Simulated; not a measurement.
The calculation's input:

```
basis:
  gaussian: {orbitals: def2-SVPD}
crystal:
  periodic: [false, false, false]
  atoms:
    - {symbol: C, position_ang: [0.638984, -2.438845, -1.221444]}
    - {symbol: C, position_ang: [0.111083, -1.386682, -0.372417]}
    - {symbol: C, position_ang: [0.815459, -1.225852, 1.004672]}
    - {symbol: N, position_ang: [1.038583, -3.307898, -1.878159]}
    - {symbol: Se, position_ang: [-0.708661, -0.657085, 2.195674]}
    - {symbol: Si, position_ang: [-1.676992, -1.563855, 0.319452]}
    - {symbol: H, position_ang: [0.147373, -0.429548, -0.918492]}
    - {symbol: H, position_ang: [1.612840, -0.471188, 1.010043]}
    - {symbol: H, position_ang: [1.212566, -2.180195, 1.372049]}
    - {symbol: H, position_ang: [-2.720979, -0.759645, -0.371575]}
    - {symbol: H, position_ang: [-2.124852, -2.977674, 0.440187]}
hamiltonian: {xc: {name: PBE0}}
output: {forces: true, orbitals: {seedname: orbitals}}
magnetization: {spin_polarized: false, initial_magnetization: 0}
```

Command:

```sh
dft run input.yaml --threads 4 --pin off --max-ram 7830MiB --events-out events.jsonl --progress --plain --runs-dir runs
```

Geometry: B3LYP-D3(BJ)/def2-SVP.

These are results of isolated molecule in a Gaussian basis; Kohn-Sham density functional theory, functional PBE0, not measurements.

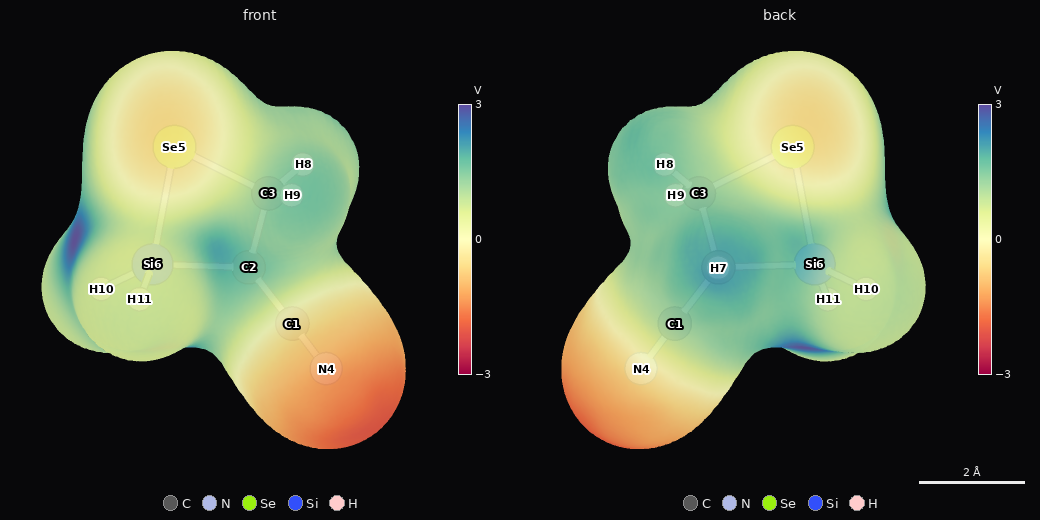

C₃H₅NSeSi. The electrostatic potential painted on the density surface at 0.004 e/bohr³, seen from the front and from behind; the colour scale runs from red (negative) to blue (positive).

**Which sites attract a positive test charge, and which a negative one?**

A positive charge is drawn to the negative regions and a negative charge to the positive ones. The most negative region (about −2.0 V, or −46 kcal/mol for a unit charge) lies over N4, the most positive (about +2.8 V, or +65 kcal/mol for a unit charge) over Si6. N4 is a likely acceptor of a hydrogen bond.

**What dipole moment does the calculation give?**

Its dipole moment is 2.98 D.

Cost: the run behind this (11 atoms in its input) took 5.1 s of wall time on 4 threads of Arm Neoverse V1. The host was shared, and the program was a development build.
